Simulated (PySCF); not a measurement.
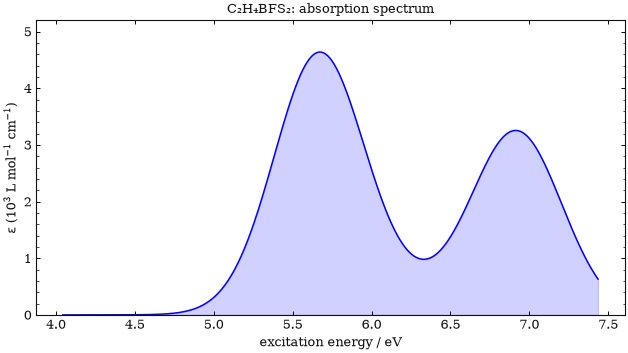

Computed absorption of C₂H₄BFS₂, SMILES FB1SCCS1. Vertical TDDFT excitations, B3LYP/def2-SVPD, PySCF 2.14.0, at a GFN2-xTB geometry (no frequency check), gas phase. Only the first 8 singlet excitations are included; each is broadened by a Gaussian of 1/e half-width 0.40 eV. States within 0.01 eV of each other are merged, with their strengths summed.

### Where is the lowest singlet, and is it bright?

S1 lies at 5.24 eV (236 nm) with f = 0.001, mainly HOMO → LUMO (97 %); it is dark or nearly so.

### Does any vertical transition fall in the visible?

No singlet lies below 3.1 eV (beyond 400 nm), so at this level no vertical transition falls in the visible.

### List the transitions behind the spectrum.

| state | E (eV) | λ (nm) | f | main character |
| --- | --- | --- | --- | --- |
| S1 | 5.24 | 236 | 0.001 | HOMO → LUMO (97 %) |
| S2 | 5.66 | 219 | 0.112 | HOMO → LUMO+1 (94 %) |
| S3 | 6.09 | 204 | 0.005 | HOMO → LUMO+2 (99 %) |
| S4 | 6.22 | 199 | 0.003 | HOMO−1 → LUMO (62 %) |
| S5 | 6.59 | 188 | 0.001 | HOMO → LUMO+3 (64 %) |
| S6 | 6.76 | 183 | 0.010 | HOMO−1 → LUMO+1 (52 %) |
| S7/S8 | 6.93 | 179 | 0.072 | HOMO−2/HOMO → LUMO+1/LUMO+4 |

Caveats: states above the negative HOMO energy depend on the basis; the tight-binding geometry is rougher than a DFT one and adds to the error; one conformer of a flexible molecule; core orbitals are frozen in the response.

Timing: the TDDFT B3LYP/def2-SVPD run behind this (10 atoms in its input) took 20 s (wall time) on one thread (processor not recorded).
